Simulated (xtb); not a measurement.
C$_{3}$H$_{5}$ClF$_{3}$NiP: geometry relaxation (part 3 of 4)

Continued. System: C$_{3}$H$_{5}$ClF$_{3}$NiP (Ni(allyl)Cl(PF3)). Method: GFN1-xTB (xtb 6.7.1 later snapshot). 

Geometry of the input (Å):
```
Ni 0.3123  -0.0950  -0.2122
C  -0.6357  0.7480  1.3211
C  0.6782  0.3627  1.6080
C  0.9981  -0.9709  1.3885
H  -1.4823  0.0001  1.4871
H  -0.9284  1.7419  1.3810
H  1.4310  1.0510  1.8073
H  0.3309  -1.7305  1.6630
H  2.0452  -1.2812  1.5782
Cl 1.0964  -1.5176  -1.5686
P  -0.6462  0.3088  -2.0473
F  0.1610  0.8537  -3.2055
F  -1.8963  1.4184  -2.2399
F  -1.6115  -0.7879  -2.8936
```

### What the program printed, continued
```
         #    Occupation            Energy/Eh            Energy/eV
      -------------------------------------------------------------
         1        2.0000           -0.9411887             -25.6110
       ...           ...                  ...                  ...
        24        2.0000           -0.4781735             -13.0118
        25        2.0000           -0.4740477             -12.8995
        26        2.0000           -0.4536325             -12.3440
        27        2.0000           -0.4349306             -11.8351
        28        2.0000           -0.4316403             -11.7455
        29        2.0000           -0.4278219             -11.6416
        30        2.0000           -0.4246055             -11.5541 (HOMO)
        31                         -0.3332211              -9.0674 (LUMO)
        32                         -0.2850596              -7.7569
        33                         -0.2442553              -6.6465
        34                         -0.1924306              -5.2363
        35                         -0.1455661              -3.9611
       ...                                ...                  ...
        61                          2.4122606              65.6410
      -------------------------------------------------------------
                  HL-Gap            0.0913844 Eh            2.4867 eV
             Fermi-level           -0.3789133 Eh          -10.3108 eV

 SCC (total)                   0 d,  0 h,  0 min,  0.014 sec
 SCC setup                      ...        0 min,  0.000 sec (  0.706%)
 Dispersion                     ...        0 min,  0.000 sec (  0.239%)
 classical contributions        ...        0 min,  0.000 sec (  0.119%)
 integral evaluation            ...        0 min,  0.004 sec ( 29.085%)
 iterations                     ...        0 min,  0.002 sec ( 12.899%)
 molecular gradient             ...        0 min,  0.008 sec ( 55.645%)
 printout                       ...        0 min,  0.000 sec (  1.155%)

         :::::::::::::::::::::::::::::::::::::::::::::::::::::
         ::                     SUMMARY                     ::
         :::::::::::::::::::::::::::::::::::::::::::::::::::::
         :: total energy             -35.638666937498 Eh    ::
         :: gradient norm              0.000372919092 Eh/a0 ::
         :: HOMO-LUMO gap              2.486696978563 eV    ::
         ::.................................................::
         :: SCC energy               -35.808525858541 Eh    ::
         :: -> electrostatic           0.028223997279 Eh    ::
         :: repulsion energy           0.176786285318 Eh    ::
         :: dispersion energy         -0.006927364275 Eh    ::
         :: halogen bond corr.         0.000000000000 Eh    ::
         :: add. restraining           0.000000000000 Eh    ::
         :: total charge              -0.000000000000 e     ::
         :::::::::::::::::::::::::::::::::::::::::::::::::::::

           -------------------------------------------------
          |                Property Printout                |
           -------------------------------------------------

    * Orbital Energies and Occupations

         #    Occupation            Energy/Eh            Energy/eV
      -------------------------------------------------------------
         1        2.0000           -0.9411887             -25.6110
       ...           ...                  ...                  ...
        18        2.0000           -0.5666144             -15.4184
        19        2.0000           -0.5638665             -15.3436
        20        2.0000           -0.5407071             -14.7134
        21        2.0000           -0.5277188             -14.3600
        22        2.0000           -0.5112829             -13.9127
        23        2.0000           -0.4838017             -13.1649
        24        2.0000           -0.4781735             -13.0118
        25        2.0000           -0.4740477             -12.8995
        26        2.0000           -0.4536325             -12.3440
        27        2.0000           -0.4349306             -11.8351
        28        2.0000           -0.4316403             -11.7455
        29        2.0000           -0.4278219             -11.6416
        30        2.0000           -0.4246055             -11.5541 (HOMO)
        31                         -0.3332211              -9.0674 (LUMO)
        32                         -0.2850596              -7.7569
        33                         -0.2442553              -6.6465
        34                         -0.1924306              -5.2363
        35                         -0.1455661              -3.9611
        36                         -0.1389283              -3.7804
        37                         -0.1362936              -3.7087
        38                         -0.0950239              -2.5857
        39                         -0.0806275              -2.1940
        40                         -0.0725319              -1.9737
        41                         -0.0389860              -1.0609
       ...                                ...                  ...
        61                          2.4122606              65.6410
      -------------------------------------------------------------
                  HL-Gap            0.0913844 Eh            2.4867 eV
             Fermi-level           -0.3789133 Eh          -10.3108 eV

  Mulliken/CM5 charges         n(s)   n(p)   n(d)
     1      0.01976  0.30717   0.530  0.571  8.878
     2     -0.07268 -0.21162   1.050  3.023  0.000
     3      0.03452 -0.06840   1.065  2.901  0.000
     4     -0.06161 -0.20298   1.046  3.016  0.000
     5      0.06342  0.11676   0.937  0.000  0.000
     6      0.05630  0.10928   0.944  0.000  0.000
     7      0.05488  0.10990   0.945  0.000  0.000
     8      0.06312  0.11628   0.937  0.000  0.000
     9      0.05728  0.11000   0.943  0.000  0.000
    10     -0.20024 -0.23996   1.879  5.341 -0.020
    11      0.43732  0.26455   1.639  1.876  1.047
    12     -0.13456 -0.12058   1.766  5.369  0.000
    13     -0.18246 -0.16928   1.776  5.407  0.000
    14     -0.13507 -0.12113   1.766  5.369  0.000

Wiberg/Mayer (AO) data.
largest (>0.10) Wiberg bond orders for each atom

 ---------------------------------------------------------------------------
     #   Z sym  total        # sym  WBO       # sym  WBO       # sym  WBO
 ---------------------------------------------------------------------------
     1  28      3.085 --    10      0.700     4      0.660     2      0.624
                            11      0.595     3      0.310
     2   6      3.992 --     3      1.348     6      0.968     5      0.947
                             1      0.624
     3   6      3.967 --     2      1.348     4      1.325     7      0.959
                             1      0.310
     4   6      3.991 --     3      1.325     9      0.967     8      0.946
                             1      0.660
     5   1      0.997 --     2      0.947
     6   1      0.997 --     2      0.968
     7   1      0.998 --     3      0.959
     8   1      0.998 --     4      0.946
     9   1      0.998 --     4      0.967
    10  17      1.267 --     1      0.700    11      0.410
    11  15      4.763 --    12      1.264    14      1.264    13      1.191
                             1      0.595    10      0.410
    12   9      1.398 --    11      1.264
    13   9      1.336 --    11      1.191
    14   9      1.398 --    11      1.264
 ---------------------------------------------------------------------------

Topologies differ in total number of bonds
Writing topology from bond orders to xtbtopo.mol

 dipole moment from electron density (au)
     X       Y       Z
  -0.0305   0.5739   2.2218  total (Debye):    5.833

           -------------------------------------------------
          |                Geometry Summary                 |
           -------------------------------------------------

      molecular mass/u    :      223.1871676
   center of mass at/Å    :       -0.0679153      -0.1233133      -1.0254020
  moments of inertia/u·Å² :        0.3234554E+03   0.6260427E+03   0.8207947E+03
rotational constants/cm⁻¹ :        0.5211733E-01   0.2692729E-01   0.2053818E-01

 * 14 selected distances

     #   Z          #   Z                                           value/Å
     1  28          2   6                                         1.9755733
     1  28          3   6                                         1.9502824
     2   6          3   6                                         1.4025728
     1  28          4   6                                         1.9583096
     3   6          4   6                                         1.4067630
     2   6          5   1                                         1.0872406
     2   6          6   1                                         1.0835868 (min)
     3   6          7   1                                         1.0876323
     4   6          8   1                                         1.0874105
     4   6          9   1                                         1.0837458
     1  28         10  17                                         2.1184880 (max)
     1  28         11  15                                         2.0984737
    11  15         12   9                                         1.5811547
    11  15         14   9                                         1.5810963

 * 6 distinct bonds (by element types)

   Z      Z             #   av. dist./Å        max./Å        min./Å
   1 H    6 C           5     1.0859232     1.0876323     1.0835868
   6 C    6 C           2     1.4046679     1.4067630     1.4025728
   9 F   15 P           2     1.5811255     1.5811547     1.5810963
   6 C   28 Ni          3     1.9613884     1.9755733     1.9502824
  15 P   28 Ni          1     2.0984737     2.0984737     2.0984737
  17 Cl  28 Ni          1     2.1184880     2.1184880     2.1184880

optimized geometry written to: xtbopt.xyz

           -------------------------------------------------
          | TOTAL ENERGY              -35.638666937498 Eh   |
          | GRADIENT NORM               0.000372919092 Eh/α |
          | HOMO-LUMO GAP               2.486696978563 eV   |
           -------------------------------------------------

------------------------------------------------------------------------
------------------------------------------------------------------------
 total:
 *  cpu-time:     0 d,  0 h,  0 min,  0.265 sec
 * ratio c/w:     1.000 speedup
 SCF:
 *  cpu-time:     0 d,  0 h,  0 min,  0.020 sec
 * ratio c/w:     1.000 speedup
 ANC optimizer:
 *  cpu-time:     0 d,  0 h,  0 min,  0.237 sec
 * ratio c/w:     1.000 speedup
```

### File xtbopt.xyz
```
14
 energy: -35.638666937498 gnorm: 0.000372919092 xtb: 6.7.1
Ni           0.23730630705234       -0.26074309655364       -0.20680910054908
C           -0.66725724571439        0.69942981604650        1.26381049329815
C            0.65429877307952        0.36421978265858        1.59295183453383
C            1.02023723692579       -0.98496880161400        1.43559522609443
H           -1.47761719374234        0.02142520447660        1.52016646097216
H           -0.95765687191501        1.74321786836855        1.24551725167262
H            1.40966771128425        1.13665975977674        1.71824373772736
H            0.32185853317791       -1.76465710480786        1.73023854136658
H            2.05986280661949       -1.26188357310453        1.56598552782381
Cl           1.08956002265128       -1.49423917727111       -1.70351934198269
P           -0.69084291067157        0.31606161237923       -1.99829633237261
F            0.20148773665836        0.86989271489141       -3.18027215779604
F           -1.82000811466035        1.48108602535851       -2.12309707525979
F           -1.52812679074529       -0.76407103060499       -2.79336506552874
```

### Trajectory as extended XYZ (Å, eV, eV/Å), 14 frames, from step=0 to step=13
```
14
Properties=species:S:1:pos:R:3 step=0 energy=-969.22808
Ni    0.3123   -0.0950   -0.2122
C    -0.6357    0.7480    1.3211
C     0.6782    0.3627    1.6080
C     0.9981   -0.9709    1.3885
H    -1.4823    0.0001    1.4871
H    -0.9284    1.7419    1.3810
H     1.4310    1.0510    1.8073
H     0.3309   -1.7305    1.6630
H     2.0452   -1.2812    1.5782
Cl    1.0964   -1.5176   -1.5686
P    -0.6462    0.3088   -2.0473
F     0.1610    0.8537   -3.2055
F    -1.8963    1.4184   -2.2399
F    -1.6115   -0.7879   -2.8936
14
Properties=species:S:1:pos:R:3 step=1 energy=-969.55279
Ni    0.2933   -0.1223   -0.2070
C    -0.6487    0.7401    1.3168
C     0.6675    0.3622    1.6117
C     1.0061   -0.9813    1.3922
H    -1.4658    0.0225    1.4942
H    -0.9475    1.7678    1.3778
H     1.4358    1.0901    1.8066
H     0.3199   -1.7681    1.6567
H     2.0466   -1.2768    1.5453
Cl    1.0932   -1.5162   -1.5848
P    -0.6615    0.3021   -2.0412
F     0.1755    0.8483   -3.2082
F    -1.8812    1.4307   -2.2123
F    -1.5804   -0.7977   -2.8807
14
Properties=species:S:1:pos:R:3 step=2 energy=-969.70611
Ni    0.2677   -0.1613   -0.2025
C    -0.6612    0.7299    1.3094
C     0.6558    0.3609    1.6151
C     1.0155   -0.9866    1.3994
H    -1.4630    0.0425    1.5048
H    -0.9539    1.7796    1.3663
H     1.4274    1.1197    1.7970
H     0.3153   -1.7879    1.6527
H     2.0518   -1.2678    1.5178
Cl    1.0869   -1.5126   -1.6138
P    -0.6822    0.2976   -2.0330
F     0.1936    0.8406   -3.2123
F    -1.8591    1.4463   -2.1814
F    -1.5419   -0.7995   -2.8524
14
Properties=species:S:1:pos:R:3 step=3 energy=-969.74898
Ni    0.2509   -0.1894   -0.2016
C    -0.6661    0.7239    1.3023
C     0.6513    0.3604    1.6144
C     1.0192   -0.9862    1.4051
H    -1.4763    0.0448    1.5241
H    -0.9501    1.7792    1.3481
H     1.4195    1.1288    1.7848
H     0.3159   -1.7871    1.6578
H     2.0581   -1.2622    1.5083
Cl    1.0832   -1.5090   -1.6378
P    -0.6936    0.2982   -2.0275
F     0.2041    0.8397   -3.2119
F    -1.8443    1.4550   -2.1673
F    -1.5190   -0.7948   -2.8318
14
Properties=species:S:1:pos:R:3 step=4 energy=-969.76424
Ni    0.2414   -0.2085   -0.2021
C    -0.6661    0.7201    1.2965
C     0.6518    0.3601    1.6123
C     1.0187   -0.9846    1.4104
H    -1.4842    0.0445    1.5323
H    -0.9445    1.7722    1.3288
H     1.4152    1.1271    1.7721
H     0.3166   -1.7786    1.6681
H     2.0593   -1.2614    1.5136
Cl    1.0840   -1.5033   -1.6571
P    -0.6992    0.3016   -2.0219
F     0.2064    0.8461   -3.2065
F    -1.8389    1.4570   -2.1615
F    -1.5078   -0.7910   -2.8178
14
Properties=species:S:1:pos:R:3 step=5 energy=-969.77032
Ni    0.2382   -0.2203   -0.2029
C    -0.6641    0.7176    1.2915
C     0.6544    0.3604    1.6099
C     1.0167   -0.9839    1.4152
H    -1.4845    0.0423    1.5294
H    -0.9410    1.7651    1.3108
H     1.4143    1.1241    1.7609
H     0.3161   -1.7713    1.6792
H     2.0571   -1.2643    1.5267
Cl    1.0877   -1.4973   -1.6707
P    -0.7005    0.3061   -2.0162
F     0.2037    0.8552   -3.1989
F    -1.8391    1.4567   -2.1589
F    -1.5062   -0.7890   -2.8087
14
Properties=species:S:1:pos:R:3 step=6 energy=-969.77369
Ni    0.2372   -0.2311   -0.2040
C    -0.6625    0.7146    1.2853
C     0.6567    0.3614    1.6071
C     1.0152   -0.9843    1.4202
H    -1.4813    0.0382    1.5255
H    -0.9408    1.7593    1.2912
H     1.4144    1.1245    1.7495
H     0.3149   -1.7673    1.6913
H     2.0546   -1.2683    1.5414
Cl    1.0920   -1.4921   -1.6826
P    -0.6996    0.3108   -2.0104
F     0.2004    0.8643   -3.1907
F    -1.8397    1.4577   -2.1556
F    -1.5089   -0.7863   -2.8011
14
Properties=species:S:1:pos:R:3 step=7 energy=-969.77588
Ni    0.2369   -0.2431   -0.2054
C    -0.6620    0.7101    1.2776
C     0.6578    0.3625    1.6033
C     1.0150   -0.9853    1.4257
H    -1.4772    0.0328    1.5232
H    -0.9438    1.7542    1.2701
H     1.4147    1.1281    1.7375
H     0.3137   -1.7654    1.7053
H     2.0532   -1.2712    1.5550
Cl    1.0957   -1.4885   -1.6941
P    -0.6975    0.3152   -2.0046
F     0.1984    0.8720   -3.1827
F    -1.8383    1.4619   -2.1496
F    -1.5139   -0.7820   -2.7942
14
Properties=species:S:1:pos:R:3 step=8 energy=-969.77682
Ni    0.2369   -0.2517   -0.2065
C    -0.6628    0.7061    1.2716
C     0.6574    0.3634    1.6000
C     1.0161   -0.9860    1.4296
H    -1.4753    0.0287    1.5226
H    -0.9483    1.7506    1.2570
H     1.4145    1.1321    1.7298
H     0.3139   -1.7650    1.7158
H     2.0538   -1.2710    1.5615
Cl    1.0969   -1.4880   -1.7007
P    -0.6953    0.3174   -2.0012
F     0.1986    0.8746   -3.1787
F    -1.8349    1.4676   -2.1428
F    -1.5187   -0.7774   -2.7907
14
Properties=species:S:1:pos:R:3 step=9 energy=-969.77716
Ni    0.2371   -0.2558   -0.2071
C    -0.6641    0.7036    1.2684
C     0.6564    0.3637    1.5978
C     1.0175   -0.9860    1.4315
H    -1.4756    0.0267    1.5223
H    -0.9517    1.7485    1.2526
H     1.4136    1.1343    1.7265
H     0.3153   -1.7649    1.7211
H     2.0554   -1.2688    1.5626
Cl    1.0959   -1.4893   -1.7026
P    -0.6937    0.3175   -2.0000
F     0.1998    0.8735   -3.1784
F    -1.8312    1.4724   -2.1373
F    -1.5219   -0.7739   -2.7902
14
Properties=species:S:1:pos:R:3 step=10 energy=-969.77737
Ni    0.2374   -0.2591   -0.2075
C    -0.6659    0.7011    1.2653
C     0.6549    0.3640    1.5952
C     1.0193   -0.9855    1.4335
H    -1.4771    0.0245    1.5211
H    -0.9556    1.7460    1.2501
H     1.4119    1.1357    1.7237
H     0.3182   -1.7646    1.7262
H     2.0582   -1.2649    1.5626
Cl    1.0935   -1.4919   -1.7029
P    -0.6921    0.3168   -1.9993
F     0.2014    0.8704   -3.1797
F    -1.8258    1.4781   -2.1298
F    -1.5256   -0.7691   -2.7912
14
Properties=species:S:1:pos:R:3 step=11 energy=-969.77746
Ni    0.2374   -0.2595   -0.2073
C    -0.6663    0.7007    1.2649
C     0.6547    0.3641    1.5945
C     1.0196   -0.9852    1.4341
H    -1.4776    0.0236    1.5203
H    -0.9561    1.7451    1.2494
H     1.4111    1.1355    1.7224
H     0.3196   -1.7644    1.7271
H     2.0589   -1.2636    1.5633
Cl    1.0921   -1.4927   -1.7027
P    -0.6918    0.3164   -1.9991
F     0.2015    0.8697   -3.1803
F    -1.8239    1.4791   -2.1276
F    -1.5264   -0.7674   -2.7920
14
Properties=species:S:1:pos:R:3 step=12 energy=-969.77752
Ni    0.2373   -0.2606   -0.2070
C    -0.6670    0.6998    1.2640
C     0.6544    0.3642    1.5933
C     1.0201   -0.9850    1.4353
H    -1.4776    0.0218    1.5197
H    -0.9572    1.7436    1.2464
H     1.4100    1.1362    1.7193
H     0.3214   -1.7645    1.7295
H     2.0596   -1.2622    1.5655
Cl    1.0904   -1.4937   -1.7032
P    -0.6911    0.3162   -1.9984
F     0.2014    0.8697   -3.1803
F    -1.8210    1.4807   -2.1241
F    -1.5279   -0.7647   -2.7929
14
Properties=species:S:1:pos:R:3 step=13 energy=-969.77753
Ni    0.2373   -0.2607   -0.2068
C    -0.6673    0.6994    1.2638
C     0.6543    0.3642    1.5930
C     1.0202   -0.9850    1.4356
H    -1.4776    0.0214    1.5202
H    -0.9577    1.7432    1.2455
H     1.4097    1.1367    1.7182
H     0.3219   -1.7647    1.7302
H     2.0599   -1.2619    1.5660
Cl    1.0896   -1.4942   -1.7035
P    -0.6908    0.3161   -1.9983
F     0.2015    0.8699   -3.1803
F    -1.8200    1.4811   -2.1231
F    -1.5281   -0.7641   -2.7934
```

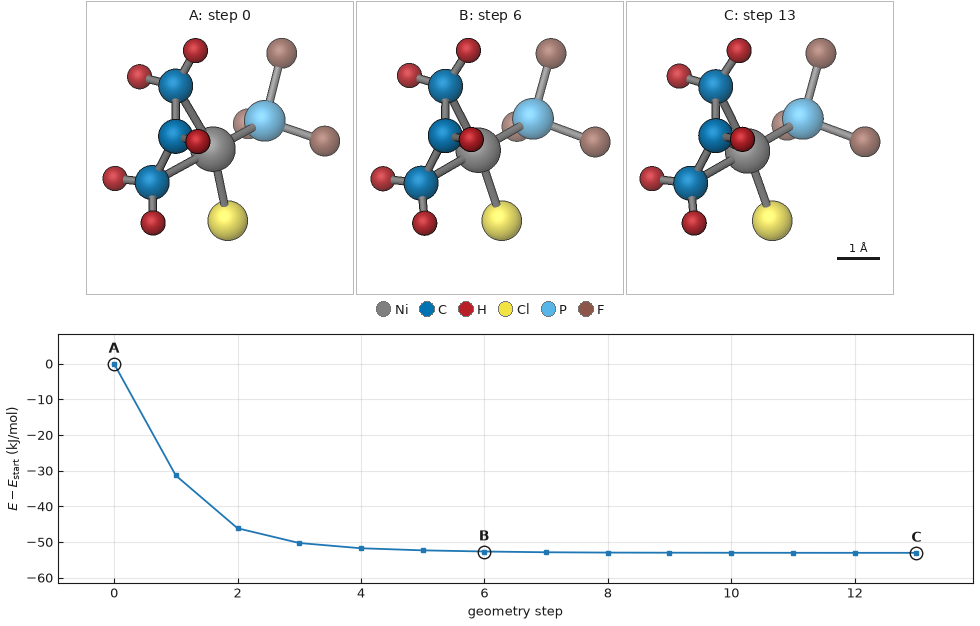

**Figure 1.** Frames of the relaxation (ball-and-stick view, seen at a tilt) above the curves, on which the letters mark them (steps are counted from 0).
